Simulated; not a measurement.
## Single-point calculation of GeF2

GeF2, computed with HF/def2-SVP, RHF.

The geometry was optimised with PBE0/def2-SVP.

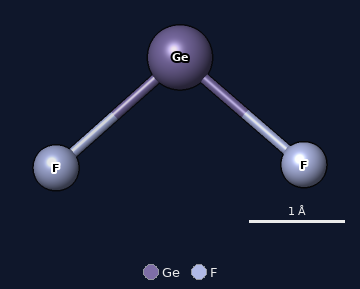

The structure (ball-and-stick view, seen on its broad side). Sticks mark near contacts. Bond lengths as drawn: F–Ge 1.75 Å.

Input file
```yaml
crystal:
  periodic: [false, false, false]
  atoms:
    - symbol: Ge
      position_ang: [-0.335007, -0.103613, -1.290829]
    - symbol: F
      position_ang: [-0.224132, -1.820975, -1.592628]
    - symbol: F
      position_ang: [1.135839, 0.358388, -2.112944]
basis:
  gaussian: {orbitals: def2-SVP}
hamiltonian: {xc: hf}
```

Command:
```bash
dft run molecule.yaml --threads 1 --pin off --max-ram 3480MiB --events-out events.jsonl --progress --plain --runs-dir runs
```

Log
```
Functional definition: HF
  name "HF"
  exchange = exact_x
  correlation = 0
572 factors; integrals over basis functions are off by at most 5.3e-4 eV
mean field evaluation 1: about -61872.9098 eV, gradient 3.8e1 eV
mean field evaluation 2: about -61872.9551 eV, gradient 3.8e1 eV
mean field evaluation 4: about -61875.5976 eV, gradient 1.7e0 eV
mean field evaluation 8: about -61875.6251 eV, gradient 2.5e-1 eV
mean field -61875.62540834 eV, -2273.8872929511 hartree, gradient 1.0e-5 eV, S^2 0.000000; 0 other end points of the search recorded, 0 dependent functions left out
reference -61875.62540834 eV, -2273.8872929511 hartree; 25, 25 occupied and 35, 35 virtual orbitals, 572 factors
Total energy: -61875.62540834 eV, -2273.8872929511 hartree
```

Summary

```csv
quantity,value
outcome,converged
total energy,−2273.887293 hartree
basis functions,60
SCF solution under orbital rotations,stable
hardware,"1 thread of Arm Neoverse V1, 24 GiB of memory available, shared host"
peak memory,0.088 GiB
```

Time and hardware: the run behind this (3 atoms in its input) took 0.48 s of wall time on one thread of Arm Neoverse V1. The machine was shared with other jobs. The program was a development build.
